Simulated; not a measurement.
# CH5ClFGa: molecular dynamics (part 1 of 3)

The run: molecular dynamics of CH5ClFGa. Method and program: RKS PBE-D4/def2-SVP.

It belongs to a series of runs on one base structure; here: dynamics from the highest image of the converged band.

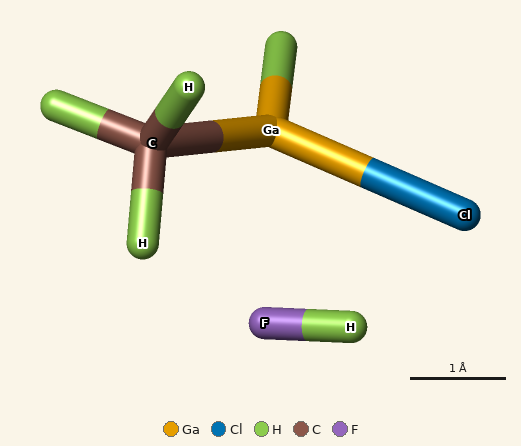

*The starting structure (stick view, seen at a tilt). Sticks mark near contacts.*

Bond lengths as drawn: Cl–Ga 2.29 Å, C–Ga 1.96 Å, C–H 1.11 Å, F–H 0.99 Å and Ga–H 1.57 Å.

### The input
```yaml
crystal:
  periodic: [false, false, false]
  atoms:
    - { symbol: Ga, position_ang: [0.029321, -0.027878, -0.04974] }
    - { symbol: Cl, position_ang: [-0.175366, 0.161283, 2.223357] }
    - { symbol: H, position_ang: [1.511574, 0.233111, -0.488975] }
    - { symbol: C, position_ang: [-1.721652, 0.017683, -0.930767] }
    - { symbol: H, position_ang: [-2.36652, -0.781978, -0.51703] }
    - { symbol: H, position_ang: [-2.205939, 0.993997, -0.72803] }
    - { symbol: H, position_ang: [-1.631368, -0.115913, -2.026308] }
    - { symbol: F, position_ang: [0.176558, -2.11634, 0.665684] }
    - { symbol: H, position_ang: [0.067694, -1.675464, 1.540811] }
basis:
  gaussian: { orbitals: def2-SVP }
hamiltonian:
  xc: pbe
  dispersion: d4
md:
  timestep: 0.5
  n_steps: 200
  ensemble: nve
  temperature: 100.0
  initial_velocities: maxwell_boltzmann
  seed: 7264
```

Machine: 2 threads of Intel Xeon (Granite Rapids), 32 GiB of memory available, shared host.

Launch command:
```bash
dft run input.yaml --threads 2 --pin off --max-ram 3072MiB --backend cpu --events-out ev --progress --plain --runs-dir out
```

### Log
```
Engine: dft, x86_64-unknown-linux-gnu
Functional definition: PBE
  parameter kappa = 0.804
  parameter beta = 0.06672455060314922
  exchange = pbe_x(kappa = kappa, mu = beta*pi^2/3)
  correlation = pbe_c(beta = beta)
1146 factors; their error is unknown
mean field evaluation 1: about -68697.9604 eV, gradient 6.6e1 eV
mean field evaluation 2: about -68680.9459 eV, gradient 1.0e2 eV
mean field evaluation 4: about -68706.9992 eV, gradient 6.5e0 eV
mean field evaluation 8: about -68707.0848 eV, gradient 3.1e-1 eV
mean field evaluation 16: about -68707.0311 eV, gradient 4.3e-4 eV
mean field -68707.03108112 eV, -2524.9368209330 hartree, gradient 2.7e-5 eV, S^2 0.000000; 0 other end points of the search recorded, 0 dependent functions left out
the calculation of the forces begins
reference -68707.03111954 eV, -2524.9368223445 hartree; 34, 34 occupied and 69, 69 virtual orbitals, 1146 factors
md step     0: t =     0.00 fs  T =   100.0 K  F+E_penalty+E_count = -68707.20713803 eV  E_kin = 0.090482 eV  conserved = -68707.11665603 eV  (28 SCF iters)
these checks for a lower state are left out or cut short: starts, cluster_reference, orbital_swaps, neighbouring_geometries, increment
1146 factors; their error is unknown
mean field -68707.02991222 eV, -2524.9367779767 hartree, gradient 1.4e-5 eV, S^2 0.000000; 0 other end points of the search recorded, 0 dependent functions left out
the calculation of the forces begins
reference -68707.02995063 eV, -2524.9367793880 hartree; 34, 34 occupied and 69, 69 virtual orbitals, 1146 factors
md step     1: t =     0.50 fs  T =    98.6 K  F+E_penalty+E_count = -68707.20585300 eV  E_kin = 0.089213 eV  conserved = -68707.11663998 eV  (29 SCF iters)
[... from here on the SCF iterations and repeated set-up lines of each step are left out, up to the last step ...]
md step     2: t =     1.00 fs  T =    94.7 K  F+E_penalty+E_count = -68707.20221791 eV  E_kin = 0.085642 eV  conserved = -68707.11657630 eV  (28 SCF iters)
md step     3: t =     1.50 fs  T =    89.3 K  F+E_penalty+E_count = -68707.19725828 eV  E_kin = 0.080775 eV  conserved = -68707.11648297 eV  (29 SCF iters)
md step     4: t =     2.00 fs  T =    84.1 K  F+E_penalty+E_count = -68707.19244450 eV  E_kin = 0.076051 eV  conserved = -68707.11639391 eV  (29 SCF iters)
md step     5: t =     2.50 fs  T =    80.5 K  F+E_penalty+E_count = -68707.18916415 eV  E_kin = 0.072819 eV  conserved = -68707.11634557 eV  (28 SCF iters)
md step     6: t =     3.00 fs  T =    79.4 K  F+E_penalty+E_count = -68707.18816854 eV  E_kin = 0.071811 eV  conserved = -68707.11635753 eV  (28 SCF iters)
md step     7: t =     3.50 fs  T =    80.5 K  F+E_penalty+E_count = -68707.18927640 eV  E_kin = 0.072855 eV  conserved = -68707.11642171 eV  (28 SCF iters)
md step     8: t =     4.00 fs  T =    82.9 K  F+E_penalty+E_count = -68707.19149488 eV  E_kin = 0.074988 eV  conserved = -68707.11650735 eV  (28 SCF iters)
md step     9: t =     4.50 fs  T =    85.0 K  F+E_penalty+E_count = -68707.19348067 eV  E_kin = 0.076902 eV  conserved = -68707.11657867 eV  (28 SCF iters)
md step    10: t =     5.00 fs  T =    85.6 K  F+E_penalty+E_count = -68707.19408543 eV  E_kin = 0.077473 eV  conserved = -68707.11661255 eV  (29 SCF iters)
md step    11: t =     5.50 fs  T =    84.1 K  F+E_penalty+E_count = -68707.19273108 eV  E_kin = 0.076128 eV  conserved = -68707.11660301 eV  (29 SCF iters)
md step    12: t =     6.00 fs  T =    80.6 K  F+E_penalty+E_count = -68707.18951377 eV  E_kin = 0.072954 eV  conserved = -68707.11655981 eV  (29 SCF iters)
md step    13: t =     6.50 fs  T =    75.8 K  F+E_penalty+E_count = -68707.18507010 eV  E_kin = 0.068571 eV  conserved = -68707.11649958 eV  (29 SCF iters)
md step    14: t =     7.00 fs  T =    70.6 K  F+E_penalty+E_count = -68707.18032251 eV  E_kin = 0.063883 eV  conserved = -68707.11643971 eV  (29 SCF iters)
md step    15: t =     7.50 fs  T =    66.1 K  F+E_penalty+E_count = -68707.17620639 eV  E_kin = 0.059813 eV  conserved = -68707.11639362 eV  (29 SCF iters)
md step    16: t =     8.00 fs  T =    63.1 K  F+E_penalty+E_count = -68707.17344789 eV  E_kin = 0.057078 eV  conserved = -68707.11637034 eV  (22 SCF iters)
md step    17: t =     8.50 fs  T =    61.9 K  F+E_penalty+E_count = -68707.17241618 eV  E_kin = 0.056042 eV  conserved = -68707.11637375 eV  (23 SCF iters)
md step    18: t =     9.00 fs  T =    62.6 K  F+E_penalty+E_count = -68707.17305734 eV  E_kin = 0.056654 eV  conserved = -68707.11640314 eV  (22 SCF iters)
md step    19: t =     9.50 fs  T =    64.6 K  F+E_penalty+E_count = -68707.17490607 eV  E_kin = 0.058453 eV  conserved = -68707.11645305 eV  (29 SCF iters)
md step    20: t =    10.00 fs  T =    67.0 K  F+E_penalty+E_count = -68707.17717454 eV  E_kin = 0.060661 eV  conserved = -68707.11651394 eV  (29 SCF iters)
md step    21: t =    10.50 fs  T =    68.9 K  F+E_penalty+E_count = -68707.17891483 eV  E_kin = 0.062343 eV  conserved = -68707.11657140 eV  (29 SCF iters)
md step    22: t =    11.00 fs  T =    69.2 K  F+E_penalty+E_count = -68707.17925006 eV  E_kin = 0.062642 eV  conserved = -68707.11660855 eV  (29 SCF iters)
md step    23: t =    11.50 fs  T =    67.5 K  F+E_penalty+E_count = -68707.17764128 eV  E_kin = 0.061032 eV  conserved = -68707.11660963 eV  (29 SCF iters)
md step    24: t =    12.00 fs  T =    63.6 K  F+E_penalty+E_count = -68707.17412487 eV  E_kin = 0.057558 eV  conserved = -68707.11656711 eV  (29 SCF iters)
md step    25: t =    12.50 fs  T =    58.5 K  F+E_penalty+E_count = -68707.16941505 eV  E_kin = 0.052926 eV  conserved = -68707.11648870 eV  (29 SCF iters)
md step    26: t =    13.00 fs  T =    53.5 K  F+E_penalty+E_count = -68707.16476811 eV  E_kin = 0.048368 eV  conserved = -68707.11639985 eV  (29 SCF iters)
md step    27: t =    13.50 fs  T =    50.0 K  F+E_penalty+E_count = -68707.16158017 eV  E_kin = 0.045244 eV  conserved = -68707.11633607 eV  (29 SCF iters)
md step    28: t =    14.00 fs  T =    49.2 K  F+E_penalty+E_count = -68707.16084100 eV  E_kin = 0.044514 eV  conserved = -68707.11632662 eV  (22 SCF iters)
md step    29: t =    14.50 fs  T =    51.2 K  F+E_penalty+E_count = -68707.16269551 eV  E_kin = 0.046318 eV  conserved = -68707.11637724 eV  (22 SCF iters)
md step    30: t =    15.00 fs  T =    55.1 K  F+E_penalty+E_count = -68707.16635876 eV  E_kin = 0.049893 eV  conserved = -68707.11646625 eV  (29 SCF iters)
md step    31: t =    15.50 fs  T =    59.6 K  F+E_penalty+E_count = -68707.17044113 eV  E_kin = 0.053884 eV  conserved = -68707.11655727 eV  (29 SCF iters)
md step    32: t =    16.00 fs  T =    62.9 K  F+E_penalty+E_count = -68707.17350578 eV  E_kin = 0.056889 eV  conserved = -68707.11661727 eV  (28 SCF iters)
md step    33: t =    16.50 fs  T =    64.0 K  F+E_penalty+E_count = -68707.17458048 eV  E_kin = 0.057950 eV  conserved = -68707.11663010 eV  (29 SCF iters)
md step    34: t =    17.00 fs  T =    62.8 K  F+E_penalty+E_count = -68707.17342032 eV  E_kin = 0.056822 eV  conserved = -68707.11659838 eV  (29 SCF iters)
md step    35: t =    17.50 fs  T =    59.6 K  F+E_penalty+E_count = -68707.17048276 eV  E_kin = 0.053945 eV  conserved = -68707.11653729 eV  (29 SCF iters)
md step    36: t =    18.00 fs  T =    55.5 K  F+E_penalty+E_count = -68707.16670102 eV  E_kin = 0.050235 eV  conserved = -68707.11646649 eV  (29 SCF iters)
md step    37: t =    18.50 fs  T =    51.7 K  F+E_penalty+E_count = -68707.16317783 eV  E_kin = 0.046774 eV  conserved = -68707.11640401 eV  (29 SCF iters)
md step    38: t =    19.00 fs  T =    49.2 K  F+E_penalty+E_count = -68707.16089654 eV  E_kin = 0.044533 eV  conserved = -68707.11636322 eV  (23 SCF iters)
md step    39: t =    19.50 fs  T =    48.8 K  F+E_penalty+E_count = -68707.16050221 eV  E_kin = 0.044150 eV  conserved = -68707.11635198 eV  (23 SCF iters)
md step    40: t =    20.00 fs  T =    50.6 K  F+E_penalty+E_count = -68707.16217247 eV  E_kin = 0.045800 eV  conserved = -68707.11637238 eV  (23 SCF iters)
md step    41: t =    20.50 fs  T =    54.3 K  F+E_penalty+E_count = -68707.16558273 eV  E_kin = 0.049162 eV  conserved = -68707.11642090 eV  (29 SCF iters)
md step    42: t =    21.00 fs  T =    59.1 K  F+E_penalty+E_count = -68707.16996706 eV  E_kin = 0.053479 eV  conserved = -68707.11648797 eV  (28 SCF iters)
md step    43: t =    21.50 fs  T =    63.8 K  F+E_penalty+E_count = -68707.17427761 eV  E_kin = 0.057720 eV  conserved = -68707.11655799 eV  (28 SCF iters)
md step    44: t =    22.00 fs  T =    67.2 K  F+E_penalty+E_count = -68707.17743797 eV  E_kin = 0.060827 eV  conserved = -68707.11661104 eV  (28 SCF iters)
md step    45: t =    22.50 fs  T =    68.6 K  F+E_penalty+E_count = -68707.17866054 eV  E_kin = 0.062034 eV  conserved = -68707.11662678 eV  (29 SCF iters)
md step    46: t =    23.00 fs  T =    67.6 K  F+E_penalty+E_count = -68707.17775467 eV  E_kin = 0.061161 eV  conserved = -68707.11659325 eV  (28 SCF iters)
md step    47: t =    23.50 fs  T =    65.0 K  F+E_penalty+E_count = -68707.17529692 eV  E_kin = 0.058781 eV  conserved = -68707.11651590 eV  (28 SCF iters)
md step    48: t =    24.00 fs  T =    62.0 K  F+E_penalty+E_count = -68707.17252709 eV  E_kin = 0.056105 eV  conserved = -68707.11642200 eV  (29 SCF iters)
md step    49: t =    24.50 fs  T =    60.3 K  F+E_penalty+E_count = -68707.17091703 eV  E_kin = 0.054564 eV  conserved = -68707.11635259 eV  (29 SCF iters)
md step    50: t =    25.00 fs  T =    61.0 K  F+E_penalty+E_count = -68707.17154332 eV  E_kin = 0.055202 eV  conserved = -68707.11634175 eV  (23 SCF iters)
md step    51: t =    25.50 fs  T =    64.3 K  F+E_penalty+E_count = -68707.17457162 eV  E_kin = 0.058175 eV  conserved = -68707.11639655 eV  (29 SCF iters)
md step    52: t =    26.00 fs  T =    69.3 K  F+E_penalty+E_count = -68707.17915223 eV  E_kin = 0.062660 eV  conserved = -68707.11649195 eV  (29 SCF iters)
md step    53: t =    26.50 fs  T =    74.3 K  F+E_penalty+E_count = -68707.18379868 eV  E_kin = 0.067213 eV  conserved = -68707.11658571 eV  (29 SCF iters)
md step    54: t =    27.00 fs  T =    77.8 K  F+E_penalty+E_count = -68707.18702844 eV  E_kin = 0.070387 eV  conserved = -68707.11664147 eV  (29 SCF iters)
md step    55: t =    27.50 fs  T =    78.8 K  F+E_penalty+E_count = -68707.18792591 eV  E_kin = 0.071281 eV  conserved = -68707.11664466 eV  (29 SCF iters)
md step    56: t =    28.00 fs  T =    77.1 K  F+E_penalty+E_count = -68707.18639292 eV  E_kin = 0.069792 eV  conserved = -68707.11660056 eV  (29 SCF iters)
md step    57: t =    28.50 fs  T =    73.5 K  F+E_penalty+E_count = -68707.18307297 eV  E_kin = 0.066544 eV  conserved = -68707.11652928 eV  (29 SCF iters)
md step    58: t =    29.00 fs  T =    69.2 K  F+E_penalty+E_count = -68707.17905654 eV  E_kin = 0.062603 eV  conserved = -68707.11645317 eV  (29 SCF iters)
md step    59: t =    29.50 fs  T =    65.4 K  F+E_penalty+E_count = -68707.17552786 eV  E_kin = 0.059136 eV  conserved = -68707.11639166 eV  (29 SCF iters)
md step    60: t =    30.00 fs  T =    63.1 K  F+E_penalty+E_count = -68707.17345468 eV  E_kin = 0.057097 eV  conserved = -68707.11635755 eV  (29 SCF iters)
md step    61: t =    30.50 fs  T =    63.0 K  F+E_penalty+E_count = -68707.17337645 eV  E_kin = 0.057019 eV  conserved = -68707.11635708 eV  (23 SCF iters)
md step    62: t =    31.00 fs  T =    65.1 K  F+E_penalty+E_count = -68707.17530190 eV  E_kin = 0.058912 eV  conserved = -68707.11638958 eV  (29 SCF iters)
md step    63: t =    31.50 fs  T =    68.8 K  F+E_penalty+E_count = -68707.17871572 eV  E_kin = 0.062267 eV  conserved = -68707.11644861 eV  (28 SCF iters)
md step    64: t =    32.00 fs  T =    73.1 K  F+E_penalty+E_count = -68707.18268652 eV  E_kin = 0.066165 eV  conserved = -68707.11652152 eV  (29 SCF iters)
md step    65: t =    32.50 fs  T =    76.8 K  F+E_penalty+E_count = -68707.18607216 eV  E_kin = 0.069481 eV  conserved = -68707.11659078 eV  (29 SCF iters)
md step    66: t =    33.00 fs  T =    78.7 K  F+E_penalty+E_count = -68707.18780388 eV  E_kin = 0.071168 eV  conserved = -68707.11663596 eV  (28 SCF iters)
md step    67: t =    33.50 fs  T =    78.0 K  F+E_penalty+E_count = -68707.18720688 eV  E_kin = 0.070567 eV  conserved = -68707.11663947 eV  (28 SCF iters)
md step    68: t =    34.00 fs  T =    74.8 K  F+E_penalty+E_count = -68707.18426852 eV  E_kin = 0.067675 eV  conserved = -68707.11659398 eV  (28 SCF iters)
md step    69: t =    34.50 fs  T =    69.9 K  F+E_penalty+E_count = -68707.17973445 eV  E_kin = 0.063224 eV  conserved = -68707.11651060 eV  (29 SCF iters)
md step    70: t =    35.00 fs  T =    64.7 K  F+E_penalty+E_count = -68707.17492356 eV  E_kin = 0.058504 eV  conserved = -68707.11641910 eV  (28 SCF iters)
md step    71: t =    35.50 fs  T =    60.7 K  F+E_penalty+E_count = -68707.17126353 eV  E_kin = 0.054906 eV  conserved = -68707.11635727 eV  (28 SCF iters)
md step    72: t =    36.00 fs  T =    59.0 K  F+E_penalty+E_count = -68707.16971399 eV  E_kin = 0.053362 eV  conserved = -68707.11635186 eV  (29 SCF iters)
md step    73: t =    36.50 fs  T =    59.6 K  F+E_penalty+E_count = -68707.17036224 eV  E_kin = 0.053959 eV  conserved = -68707.11640329 eV  (28 SCF iters)
md step    74: t =    37.00 fs  T =    61.8 K  F+E_penalty+E_count = -68707.17241497 eV  E_kin = 0.055929 eV  conserved = -68707.11648585 eV  (29 SCF iters)
md step    75: t =    37.50 fs  T =    64.1 K  F+E_penalty+E_count = -68707.17458372 eV  E_kin = 0.058021 eV  conserved = -68707.11656320 eV  (29 SCF iters)
md step    76: t =    38.00 fs  T =    65.2 K  F+E_penalty+E_count = -68707.17563767 eV  E_kin = 0.059031 eV  conserved = -68707.11660697 eV  (29 SCF iters)
md step    77: t =    38.50 fs  T =    64.4 K  F+E_penalty+E_count = -68707.17484570 eV  E_kin = 0.058238 eV  conserved = -68707.11660737 eV  (29 SCF iters)
md step    78: t =    39.00 fs  T =    61.4 K  F+E_penalty+E_count = -68707.17214747 eV  E_kin = 0.055576 eV  conserved = -68707.11657101 eV  (29 SCF iters)
md step    79: t =    39.50 fs  T =    57.0 K  F+E_penalty+E_count = -68707.16806512 eV  E_kin = 0.051551 eV  conserved = -68707.11651404 eV  (29 SCF iters)
md step    80: t =    40.00 fs  T =    52.0 K  F+E_penalty+E_count = -68707.16346143 eV  E_kin = 0.047007 eV  conserved = -68707.11645413 eV  (29 SCF iters)
md step    81: t =    40.50 fs  T =    47.4 K  F+E_penalty+E_count = -68707.15926430 eV  E_kin = 0.042859 eV  conserved = -68707.11640560 eV  (29 SCF iters)
md step    82: t =    41.00 fs  T =    44.1 K  F+E_penalty+E_count = -68707.15623569 eV  E_kin = 0.039858 eV  conserved = -68707.11637767 eV  (29 SCF iters)
md step    83: t =    41.50 fs  T =    42.5 K  F+E_penalty+E_count = -68707.15481842 eV  E_kin = 0.038444 eV  conserved = -68707.11637448 eV  (29 SCF iters)
md step    84: t =    42.00 fs  T =    42.7 K  F+E_penalty+E_count = -68707.15506457 eV  E_kin = 0.038669 eV  conserved = -68707.11639572 eV  (21 SCF iters)
md step    85: t =    42.50 fs  T =    44.4 K  F+E_penalty+E_count = -68707.15663822 eV  E_kin = 0.040201 eV  conserved = -68707.11643716 eV  (29 SCF iters)
md step    86: t =    43.00 fs  T =    46.9 K  F+E_penalty+E_count = -68707.15888447 eV  E_kin = 0.042394 eV  conserved = -68707.11649094 eV  (28 SCF iters)
md step    87: t =    43.50 fs  T =    49.1 K  F+E_penalty+E_count = -68707.16095917 eV  E_kin = 0.044414 eV  conserved = -68707.11654563 eV  (28 SCF iters)
md step    88: t =    44.00 fs  T =    50.2 K  F+E_penalty+E_count = -68707.16201374 eV  E_kin = 0.045426 eV  conserved = -68707.11658769 eV  (28 SCF iters)
md step    89: t =    44.50 fs  T =    49.5 K  F+E_penalty+E_count = -68707.16141522 eV  E_kin = 0.044812 eV  conserved = -68707.11660300 eV  (28 SCF iters)
```

Cost: the PBE-D4/def2-SVP dynamics run behind this (9 atoms in its input) needed 2.9 min of wall time on 2 threads of Intel Xeon 6975P-C (Granite Rapids). The machine was shared, and the program was a development build.
